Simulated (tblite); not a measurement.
C$_{5}$H$_{20}$OSi$_{4}$: geometry relaxation (part 1 of 2)

The run: geometry relaxation of C$_{5}$H$_{20}$OSi$_{4}$. Method and program: GFN2-xTB geometry optimisation, gas phase (tblite 0.8.0).

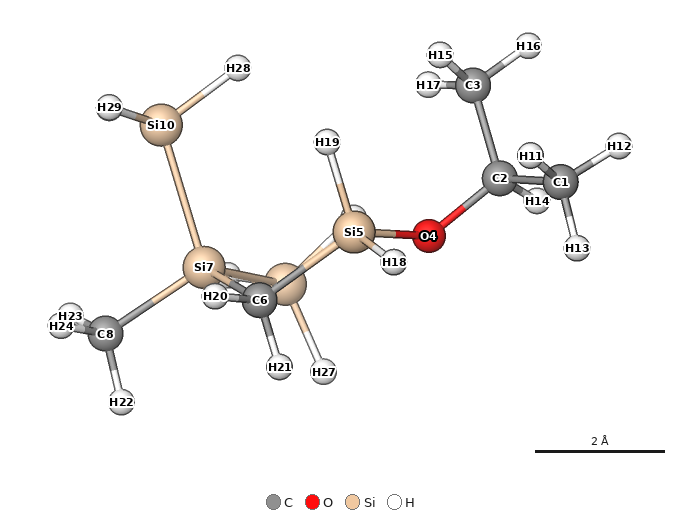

The input geometry (ball-and-stick view, seen at a tilt; atoms are numbered from 1 in the order of the input). Bond lengths as drawn: C–C 1.54 Å, C–H 1.08 to 1.11 Å, C–O 1.42 Å, C–Si 1.85 to 1.86 Å, H–Si 1.48 to 1.50 Å, O–Si 1.67 Å and Si–Si 2.30 to 2.32 Å.

Input:
```
{"job": {"xc": "GFN2-xTB", "basis": "xTB", "kind": "relax"}, "charge": 0, "multiplicity": 1}
C      3.880800     0.153000    -0.590200
C      2.564800     0.918800    -0.342800
C      2.458800     1.389500     1.117100
O      1.403600     0.232200    -0.799800
Si     0.908800    -1.259700    -0.221600
C     -0.810800    -1.701000    -0.755500
Si    -2.074600    -0.491000    -0.149800
C     -3.771300    -1.099000    -0.614700
Si    -1.842600     1.625200    -1.024300
Si    -2.076300    -0.185300     2.145200
H      3.957300    -0.729500     0.049700
H      4.735100     0.792900    -0.393400
H      3.914800    -0.187400    -1.617700
H      2.616100     1.817600    -0.956800
H      2.484500     0.568100     1.824100
H      3.261800     2.081300     1.376400
H      1.498300     1.913400     1.274900
H      1.850100    -2.287800    -0.736700
H      1.007000    -1.278000     1.254000
H     -1.043600    -2.700000    -0.373700
H     -0.854200    -1.755000    -1.841500
H     -3.866600    -1.204300    -1.703800
H     -4.554100    -0.409000    -0.268900
H     -3.982800    -2.091400    -0.176000
H     -0.683000     2.338600    -0.428000
H     -3.083800     2.407200    -0.713500
H     -1.698800     1.544700    -2.500800
H     -0.802400     0.454900     2.573300
H     -2.200200    -1.505600     2.804100
H     -3.214800     0.675300     2.543300
```

The first line tells a small driver script what to run in tblite; the rest is the geometry in Å.

Run on 1 CPU thread, shared host.

Run as:
```bash
OMP_NUM_THREADS=1 python <driver script> task.json out
```

What the program printed:
```
step      E/eV     max force
  0    -867.94816    1.803
  1    -868.08681    0.775
  2    -868.14534    0.497
  3    -868.17789    0.405
  4    -868.20834    0.396
  5    -868.23836    0.377
  6    -868.27259    0.484
  7    -868.29881    0.402
  8    -868.31708    0.265
  9    -868.33044    0.241
 10    -868.34063    0.188
 11    -868.34832    0.162
 12    -868.35476    0.168
 13    -868.36074    0.176
 14    -868.36618    0.163
 15    -868.37030    0.121
 16    -868.37314    0.119
 17    -868.37565    0.115
 18    -868.37855    0.109
 19    -868.38197    0.113
 20    -868.38554    0.130
 21    -868.38883    0.118
 22    -868.39186    0.120
 23    -868.39489    0.106
 24    -868.39782    0.107
 25    -868.40030    0.117
 26    -868.40230    0.104
 27    -868.40411    0.092
 28    -868.40605    0.082
 29    -868.40792    0.088
 30    -868.40930    0.073
 31    -868.41023    0.087
 32    -868.41114    0.090
 33    -868.41230    0.078
 34    -868.41360    0.077
 35    -868.41467    0.057
 36    -868.41542    0.053
 37    -868.41601    0.073
 38    -868.41658    0.062
 39    -868.41705    0.047
 40    -868.41740    0.039
 41    -868.41740    0.039
 42    -868.41755    0.033
 43    -868.41806    0.028
 44    -868.41818    0.028
 45    -868.41862    0.042
 46    -868.41894    0.047
 47    -868.41946    0.049
 48    -868.41997    0.048
 49    -868.42051    0.051
 50    -868.42099    0.055
 51    -868.42151    0.047
 52    -868.42207    0.055
 53    -868.42263    0.046
 54    -868.42317    0.052
 55    -868.42370    0.051
 56    -868.42426    0.066
 57    -868.42488    0.063
 58    -868.42553    0.048
 59    -868.42619    0.055
 60    -868.42690    0.060
 61    -868.42758    0.068
 62    -868.42820    0.055
 63    -868.42878    0.064
 64    -868.42942    0.064
 65    -868.43019    0.073
 66    -868.43100    0.064
 67    -868.43174    0.056
 68    -868.43241    0.049
 69    -868.43310    0.063
 70    -868.43383    0.070
 71    -868.43455    0.051
 72    -868.43525    0.050
 73    -868.43603    0.054
 74    -868.43705    0.077
 75    -868.43836    0.071
 76    -868.43975    0.084
 77    -868.44091    0.071
 78    -868.44182    0.059
 79    -868.44251    0.050
 80    -868.44311    0.072
 81    -868.44383    0.086
 82    -868.44471    0.082
 83    -868.44569    0.070
 84    -868.44666    0.051
 85    -868.44747    0.074
 86    -868.44814    0.074
 87    -868.44873    0.057
 88    -868.44928    0.060
 89    -868.44986    0.061
 90    -868.45051    0.082
 91    -868.45118    0.074
 92    -868.45169    0.046
 93    -868.45211    0.035
 94    -868.45247    0.038
 95    -868.45305    0.052
 96    -868.45347    0.052
 97    -868.45399    0.041
 98    -868.45442    0.054
 99    -868.45497    0.057
100    -868.45558    0.080
101    -868.45618    0.067
102    -868.45665    0.042
103    -868.45709    0.051
104    -868.45764    0.064
105    -868.45834    0.084
106    -868.45904    0.064
107    -868.45963    0.044
108    -868.46014    0.054
109    -868.46065    0.055
110    -868.46109    0.074
111    -868.46162    0.043
112    -868.46216    0.054
113    -868.46311    0.076
114    -868.46380    0.086
115    -868.46473    0.052
116    -868.46519    0.052
117    -868.46550    0.045
118    -868.46578    0.048
119    -868.46613    0.040
120    -868.46645    0.043
121    -868.46669    0.036
122    -868.46686    0.031
123    -868.46699    0.027
124    -868.46710    0.026
125    -868.46723    0.029
126    -868.46735    0.030
127    -868.46746    0.028
128    -868.46755    0.027
129    -868.46763    0.025
130    -868.46771    0.025
131    -868.46779    0.018
132    -868.46787    0.027
133    -868.46797    0.032
134    -868.46807    0.025
135    -868.46815    0.020
136    -868.46821    0.014
137    -868.46826    0.016
138    -868.46831    0.017
139    -868.46837    0.018
140    -868.46845    0.019
141    -868.46851    0.021
142    -868.46857    0.022
143    -868.46863    0.021
144    -868.46869    0.015
145    -868.46872    0.010
146    -868.46874    0.009
147    -868.46876    0.010
148    -868.46878    0.011
149    -868.46880    0.010
150    -868.46881    0.007
151    -868.46883    0.007
152    -868.46884    0.008
153    -868.46886    0.009
154    -868.46889    0.012
155    -868.46891    0.011
156    -868.46894    0.011
157    -868.46897    0.013
158    -868.46902    0.017
159    -868.46909    0.020
160    -868.46915    0.019
161    -868.46921    0.019
162    -868.46928    0.021
163    -868.46935    0.024
164    -868.46942    0.023
165    -868.46947    0.017
166    -868.46950    0.011
167    -868.46954    0.016
168    -868.46957    0.016
169    -868.46960    0.013
170    -868.46964    0.011
171    -868.46967    0.010
172    -868.46969    0.012
173    -868.46971    0.010
174    -868.46973    0.009
175    -868.46974    0.009
176    -868.46976    0.008
177    -868.46977    0.009
178    -868.46979    0.011
179    -868.46980    0.010
180    -868.46982    0.011
181    -868.46985    0.012
182    -868.46988    0.010
183    -868.46991    0.013
184    -868.46994    0.016
185    -868.47000    0.022
186    -868.47009    0.024
187    -868.47018    0.023
188    -868.47026    0.021
189    -868.47032    0.015
190    -868.47037    0.016
191    -868.47042    0.020
192    -868.47047    0.024
193    -868.47051    0.019
194    -868.47055    0.012
195    -868.47060    0.015
196    -868.47066    0.022
197    -868.47073    0.028
198    -868.47080    0.023
199    -868.47085    0.017
200    -868.47089    0.017
201    -868.47094    0.022
202    -868.47099    0.027
203    -868.47104    0.022
204    -868.47107    0.017
205    -868.47111    0.010
206    -868.47114    0.010
207    -868.47119    0.019
208    -868.47125    0.023
209    -868.47131    0.021
210    -868.47138    0.020
211    -868.47147    0.020
212    -868.47158    0.031
213    -868.47168    0.037
214    -868.47176    0.034
215    -868.47188    0.023
216    -868.47201    0.019
217    -868.47210    0.024
218    -868.47220    0.031
219    -868.47228    0.022
220    -868.47233    0.012
221    -868.47236    0.016
222    -868.47239    0.014
223    -868.47242    0.012
224    -868.47245    0.011
225    -868.47250    0.012
226    -868.47255    0.016
227    -868.47261    0.017
228    -868.47265    0.020
229    -868.47271    0.023
230    -868.47276    0.023
231    -868.47282    0.019
232    -868.47284    0.032
233    -868.47294    0.019
234    -868.47301    0.018
235    -868.47311    0.016
236    -868.47316    0.016
237    -868.47322    0.012
238    -868.47327    0.011
239    -868.47333    0.012
240    -868.47336    0.018
241    -868.47342    0.015
242    -868.47345    0.011
243    -868.47349    0.013
244    -868.47351    0.017
245    -868.47355    0.014
246    -868.47357    0.009
247    -868.47359    0.008
248    -868.47360    0.007
249    -868.47363    0.009
250    -868.47366    0.011
251    -868.47369    0.009
252    -868.47371    0.009
253    -868.47374    0.012
254    -868.47377    0.017
255    -868.47381    0.017
256    -868.47384    0.020
257    -868.47389    0.015
258    -868.47394    0.016
259    -868.47399    0.019
260    -868.47405    0.018
261    -868.47409    0.019
262    -868.47415    0.022
263    -868.47421    0.023
264    -868.47430    0.020
265    -868.47437    0.027
266    -868.47431    0.034
267    -868.47449    0.022
268    -868.47455    0.016
269    -868.47468    0.021
270    -868.47476    0.017
271    -868.47486    0.022
272    -868.47492    0.021
273    -868.47500    0.017
274    -868.47509    0.017
275    -868.47522    0.021
276    -868.47533    0.025
277    -868.47548    0.022
278    -868.47555    0.030
279    -868.47566    0.018
280    -868.47573    0.016
281    -868.47594    0.021
282    -868.47606    0.022
283    -868.47638    0.035
284    -868.47663    0.031
285    -868.47678    0.039
286    -868.47701    0.025
287    -868.47725    0.027
288    -868.47770    0.037
289    -868.47816    0.038
290    -868.47857    0.036
291    -868.47757    0.114
292    -868.47920    0.039
293    -868.47949    0.038
294    -868.47953    0.108
295    -868.48045    0.029
296    -868.48064    0.029
297    -868.48096    0.032
298    -868.48112    0.023
299    -868.48144    0.021
300    -868.48160    0.025
301    -868.48180    0.025
302    -868.48190    0.019
303    -868.48200    0.017
304    -868.48209    0.017
305    -868.48218    0.020
306    -868.48227    0.019
307    -868.48238    0.020
308    -868.48248    0.020
309    -868.48256    0.021
310    -868.48266    0.026
311    -868.48276    0.030
312    -868.48288    0.026
313    -868.48299    0.018
314    -868.48308    0.017
315    -868.48316    0.019
316    -868.48326    0.021
317    -868.48338    0.029
318    -868.48351    0.026
319    -868.48362    0.023
320    -868.48371    0.021
321    -868.48380    0.020
322    -868.48390    0.026
323    -868.48401    0.022
324    -868.48412    0.019
325    -868.48420    0.016
326    -868.48426    0.015
327    -868.48432    0.017
328    -868.48440    0.020
329    -868.48448    0.020
330    -868.48458    0.019
331    -868.48470    0.023
332    -868.48485    0.034
333    -868.48503    0.039
334    -868.48523    0.030
335    -868.48544    0.031
336    -868.48562    0.034
337    -868.48578    0.028
338    -868.48593    0.025
339    -868.48607    0.032
340    -868.48625    0.033
341    -868.48644    0.037
342    -868.48660    0.029
343    -868.48671    0.016
344    -868.48678    0.020
345    -868.48686    0.024
346    -868.48696    0.021
347    -868.48708    0.021
348    -868.48719    0.020
349    -868.48732    0.025
350    -868.48747    0.027
351    -868.48764    0.028
352    -868.48778    0.023
353    -868.48790    0.025
354    -868.48800    0.025
355    -868.48810    0.022
356    -868.48820    0.022
357    -868.48832    0.028
358    -868.48845    0.035
359    -868.48860    0.030
360    -868.48871    0.022
361    -868.48881    0.020
362    -868.48891    0.025
363    -868.48904    0.030
364    -868.48919    0.030
365    -868.48933    0.030
366    -868.48944    0.028
367    -868.48956    0.025
368    -868.48971    0.028
369    -868.48982    0.027
370    -868.48991    0.019
371    -868.48996    0.016
372    -868.48999    0.013
373    -868.49003    0.017
374    -868.49007    0.016
375    -868.49011    0.012
376    -868.49015    0.014
377    -868.49019    0.016
378    -868.49023    0.014
379    -868.49027    0.015
380    -868.49032    0.015
381    -868.49036    0.012
382    -868.49039    0.012
383    -868.49041    0.011
384    -868.49043    0.009
385    -868.49046    0.009
386    -868.49048    0.009
387    -868.49049    0.008
388    -868.49051    0.009
389    -868.49052    0.009
390    -868.49054    0.009
391    -868.49056    0.009
392    -868.49059    0.011
393    -868.49061    0.013
394    -868.49064    0.012
395    -868.49066    0.010
396    -868.49068    0.010
397    -868.49071    0.010
398    -868.49073    0.012
399    -868.49076    0.011
400    -868.49079    0.009
401    -868.49081    0.010
402    -868.49082    0.009
403    -868.49084    0.013
404    -868.49087    0.012
405    -868.49090    0.012
406    -868.49093    0.015
407    -868.49095    0.012
408    -868.49097    0.009
409    -868.49099    0.007
410    -868.49100    0.008
411    -868.49101    0.009
412    -868.49102    0.008
413    -868.49103    0.008
414    -868.49104    0.008
415    -868.49105    0.007
416    -868.49106    0.009
417    -868.49107    0.008
418    -868.49109    0.007
419    -868.49109    0.007
420    -868.49110    0.005
421    -868.49111    0.008
422    -868.49112    0.007
423    -868.49113    0.006
424    -868.49114    0.005
425    -868.49115    0.006
426    -868.49116    0.007
427    -868.49117    0.007
428    -868.49118    0.008
429    -868.49119    0.005
430    -868.49120    0.005
431    -868.49120    0.006
432    -868.49121    0.007
433    -868.49123    0.009
434    -868.49124    0.007
435    -868.49125    0.005
436    -868.49125    0.005
437    -868.49125    0.004
```

Trajectory as extended XYZ (Å, eV, eV/Å), 12 frames, from step=0 to step=437:
```
30
Properties=species:S:1:pos:R:3:forces:R:3 step=0 energy=-867.94816
C     3.8808    0.1530   -0.5902   -0.4620  -0.2680   0.2730
C     2.5648    0.9188   -0.3428    0.1800  -0.0490   0.1270
C     2.4588    1.3895    1.1171   -0.6010   0.1830   0.0540
O     1.4036    0.2322   -0.7998    0.0850  -0.9760   0.8900
Si    0.9088   -1.2597   -0.2216    1.6490   0.7280  -0.0110
C    -0.8108   -1.7010   -0.7555    0.0810  -0.6710  -0.5320
Si   -2.0746   -0.4910   -0.1498   -0.0930   1.4010   0.8740
C    -3.7713   -1.0990   -0.6147   -1.1990  -0.7600  -0.3350
Si   -1.8426    1.6252   -1.0243    0.0140   0.3120  -0.3260
Si   -2.0763   -0.1853    2.1452    0.1430  -0.2100   0.1350
H     3.9573   -0.7295    0.0497   -0.1340   0.1680  -0.0080
H     4.7351    0.7929   -0.3934   -0.0700   0.0900  -0.0150
H     3.9148   -0.1874   -1.6177    0.0020   0.0320  -0.1390
H     2.6161    1.8176   -0.9568   -0.1530   0.2230  -0.2600
H     2.4845    0.5681    1.8241    0.0710  -0.2040  -0.1010
H     3.2618    2.0813    1.3764   -0.0470  -0.1160  -0.2360
H     1.4983    1.9134    1.2749    0.4170  -0.2130  -0.1850
H     1.8501   -2.2878   -0.7367   -0.1250   0.1330   0.0690
H     1.0070   -1.2780    1.2540   -0.0780  -0.0500  -0.1890
H    -1.0436   -2.7000   -0.3737    0.1890   0.1040  -0.1280
H    -0.8542   -1.7550   -1.8415    0.0120  -0.1320  -0.0640
H    -3.8666   -1.2043   -1.7038   -0.1390   0.0230   0.3390
H    -4.5541   -0.4090   -0.2689    0.2810  -0.3180  -0.1860
H    -3.9828   -2.0914   -0.1760   -0.0180   0.4810  -0.2350
H    -0.6830    2.3386   -0.4280   -0.3710  -0.0630  -0.2560
H    -3.0838    2.4072   -0.7135    0.4820  -0.1310  -0.1800
H    -1.6988    1.5447   -2.5008   -0.0040   0.2940   0.2950
H    -0.8024    0.4549    2.5733   -0.4160  -0.1480   0.0700
H    -2.2002   -1.5056    2.8041    0.0170   0.3260   0.1790
H    -3.2148    0.6753    2.5433    0.2850  -0.1910   0.0840
30
Properties=species:S:1:pos:R:3:forces:R:3 step=39 energy=-868.41705
C     3.7793    0.1701   -0.5999   -0.0130   0.0000   0.0140
C     2.4661    0.8965   -0.3299    0.0020   0.0100   0.0110
C     2.4094    1.4188    1.1025    0.0040   0.0000   0.0130
O     1.3563    0.0822   -0.5938   -0.0120   0.0160  -0.0080
Si    1.0113   -1.4282   -0.1295   -0.0140   0.0320  -0.0200
C    -0.7624   -1.6238   -0.7376   -0.0460  -0.0050  -0.0080
Si   -2.0478   -0.3468   -0.0970    0.0210   0.0130  -0.0030
C    -3.7333   -1.0998   -0.6358   -0.0280  -0.0120  -0.0060
Si   -1.7902    1.7209   -1.1463    0.0100  -0.0250   0.0010
Si   -2.0477   -0.2437    2.2352    0.0110  -0.0100  -0.0200
H     3.8812   -0.6669    0.0863    0.0070  -0.0010   0.0010
H     4.6190    0.8466   -0.4640   -0.0100   0.0080  -0.0060
H     3.7935   -0.2105   -1.6181   -0.0160  -0.0020   0.0140
H     2.3788    1.7465   -1.0219   -0.0260  -0.0080  -0.0170
H     2.5004    0.5900    1.7996    0.0070  -0.0080   0.0070
H     3.2196    2.1217    1.2756   -0.0010   0.0090   0.0140
H     1.4602    1.9187    1.2820    0.0110  -0.0140  -0.0230
H     1.9024   -2.4197   -0.7507    0.0280   0.0070  -0.0090
H     1.1014   -1.6170    1.3246    0.0010  -0.0020   0.0250
H    -1.0879   -2.6269   -0.4624    0.0090  -0.0040  -0.0030
H    -0.7632   -1.5987   -1.8281   -0.0100  -0.0170   0.0100
H    -3.8000   -1.2190   -1.7141    0.0110   0.0150  -0.0060
H    -4.5674   -0.4762   -0.3273    0.0090   0.0210   0.0080
H    -3.8846   -2.0825   -0.1962   -0.0050   0.0010   0.0080
H    -0.6689    2.4953   -0.6064    0.0170  -0.0010  -0.0030
H    -2.9740    2.5675   -0.9327    0.0020  -0.0050  -0.0100
H    -1.6046    1.6840   -2.6019    0.0160  -0.0010  -0.0020
H    -0.8422    0.4018    2.7678    0.0150  -0.0070   0.0070
H    -2.1549   -1.5323    2.9303    0.0120  -0.0060   0.0130
H    -3.1676    0.5600    2.7423   -0.0120  -0.0020   0.0020
30
Properties=species:S:1:pos:R:3:forces:R:3 step=79 energy=-868.44251
C     3.6434    0.2430   -0.6126    0.0030   0.0080  -0.0120
C     2.3246    0.9358   -0.2885    0.0070   0.0020   0.0100
C     2.3070    1.4470    1.1499    0.0030  -0.0010   0.0060
O     1.2218    0.0991   -0.5206    0.0170   0.0030   0.0180
Si    0.9982   -1.4611   -0.1473    0.0140  -0.0010  -0.0170
C    -0.7884   -1.7344   -0.6942    0.0130   0.0190  -0.0100
Si   -2.0060   -0.3737   -0.0991    0.0200   0.0330  -0.0030
C    -3.7608   -0.9555   -0.6223   -0.0150  -0.0110  -0.0070
Si   -1.5689    1.6302   -1.2046    0.0110   0.0340  -0.0170
Si   -1.9475   -0.3158    2.2280    0.0010   0.0070   0.0500
H     3.8482   -0.5416    0.1119   -0.0380   0.0100   0.0100
H     4.4595    0.9603   -0.5982   -0.0040   0.0130   0.0100
H     3.5855   -0.2065   -1.6000    0.0140   0.0110  -0.0160
H     2.1942    1.7872   -0.9727   -0.0280  -0.0170   0.0070
H     2.4433    0.6175    1.8394   -0.0030  -0.0130  -0.0110
H     3.1036    2.1703    1.3031    0.0120  -0.0080  -0.0150
H     1.3539    1.9231    1.3663   -0.0130  -0.0130  -0.0210
H     1.9275   -2.3358   -0.8765    0.0120  -0.0300  -0.0140
H     1.1973   -1.7172    1.2861   -0.0340  -0.0200   0.0080
H    -1.1046   -2.7153   -0.3393    0.0160   0.0280   0.0000
H    -0.8152   -1.7857   -1.7829   -0.0200  -0.0250  -0.0010
H    -3.8548   -1.0547   -1.6999    0.0070   0.0020  -0.0190
H    -4.5118   -0.2416   -0.2963   -0.0070   0.0020  -0.0030
H    -4.0174   -1.9168   -0.1863    0.0060  -0.0180   0.0130
H    -0.5096    2.4298   -0.5813   -0.0150  -0.0010   0.0020
H    -2.7466    2.5149   -1.2010    0.0080  -0.0210  -0.0120
H    -1.2047    1.4872   -2.6200    0.0150   0.0070   0.0100
H    -0.7497    0.3718    2.7302   -0.0260  -0.0170   0.0140
H    -1.9530   -1.6386    2.8695    0.0060   0.0300   0.0210
H    -3.0874    0.4060    2.8114    0.0180  -0.0140   0.0000
```

Run time: the GFN2-xTB geometry optimisation behind this (30 atoms in its input) took 14 s of wall time on one thread of Intel Xeon Platinum 8259CL. The machine was shared with other jobs, which can slow a run.
